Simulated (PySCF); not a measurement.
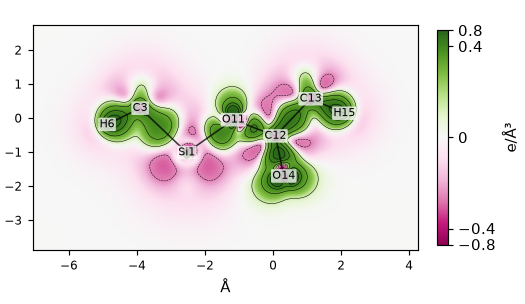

Figure. SiHMe2(OAc) (C4H10O2Si). Deformation density (molecule less spherical, spin-averaged free atoms) in a plane through 8 of the atoms; colour scale in e/Å³, logarithmic beyond ±0.1; green: gain, pink: loss.

Computed with PySCF, B3LYP/def2-SVPD, geometry: GFN2-xTB. No frequency check shows the geometry to be a minimum.

Input

```python
import numpy as np
from pyscf import gto, scf, dft
from pyscf.scf import atom_ks, atom_hf
from scipy.linalg import block_diag

def solve(mol, dm0=None, hcore=None):
    mf = (dft.UKS if mol.spin else dft.RKS)(mol, xc='b3lyp')
    mf.grids.level = 3
    mf = mf.density_fit(auxbasis='def2-universal-jkfit')
    mf.conv_tol, mf.max_cycle = 1e-8, 80
    if hcore is not None:
        mf.get_hcore = lambda *args: hcore
    mf.kernel(dm0)
    if not mf.converged:
        mf = mf.newton().run(mf.mo_coeff, mf.mo_occ, max_cycle=30)
    assert mf.converged, 'SCF not converged'
    return mf

mol = gto.M(atom='''
Si    -1.09119     0.04470    -0.37282
H     -1.05255     0.32288    -1.80922
C     -2.25528    -1.38638     0.05796
H     -2.21964    -1.62971     1.11616
H     -2.00554    -2.28734    -0.49348
H     -3.27835    -1.12242    -0.18610
C     -1.45247     1.59896     0.65454
H     -2.42377     2.01888     0.41386
H     -0.70403     2.36378     0.46816
H     -1.44277     1.38062     1.72044
O      0.39277    -0.59838     0.06706
C      1.54471     0.03773    -0.08394
C      2.71295    -0.76152     0.42848
O      1.62529     1.13252    -0.57186
H      3.64435    -0.26866     0.16774
H      2.68169    -1.76331     0.00767
H      2.63334    -0.84643     1.51043
''', basis='def2-svpd', charge=0, spin=0, verbose=4)
mf = solve(mol)
mf.analyze()
# spherically averaged free atoms, for the promolecule
atm = atom_ks.get_atm_nrks(mol, xc='b3lyp')
pro = block_diag(*[(atm[a[0]][2] * atm[a[0]][3]) @ atm[a[0]][2].T for a in mol._atom])
np.savez('result.npz', e=mf.e_tot, c=mf.mo_coeff, occ=mf.mo_occ, eps=mf.mo_energy, pro=pro, dip=mf.dip_moment(verbose=0), s2=mf.spin_square()[0])
```

Run with:

```sh
OMP_NUM_THREADS=1 python input.py
```

The run took 73 s on 1 thread of Intel(R) Xeon(R) Processor @ 2.50GHz (Skylake/Cascade Lake), with other jobs on the host, peak memory 0.92 GiB.

Partitions, critical points and surface values were worked out afterwards from this run's density.

How much density has each bond in this plane gained at its critical point, relative to the free atoms?

Answer. C13–H15: +0.70 e/Å³ at the bond critical point (bond length 1.09 Å). C12–O14: +0.68 e/Å³ at the bond critical point (bond length 1.20 Å). C3–H6: +0.64 e/Å³ at the bond critical point (bond length 1.08 Å). C12–C13: +0.52 e/Å³ at the bond critical point (bond length 1.50 Å). O11–C12: +0.27 e/Å³ at the bond critical point (bond length 1.32 Å). Si1–C3: +0.16 e/Å³ at the bond critical point (bond length 1.89 Å). Si1–O11: +0.02 e/Å³ at the bond critical point (bond length 1.68 Å); up to 0.6 Å beside the axis the gain reaches +0.36 e/Å³. In all, 3.8 electrons gather in the regions of gain relative to the promolecule. A small or negative value marks a very polar bond, one between electron-rich atoms, whose free-atom densities already overlap strongly, a long bond to a heavier atom, or a closed-shell contact such as a hydrogen bond.
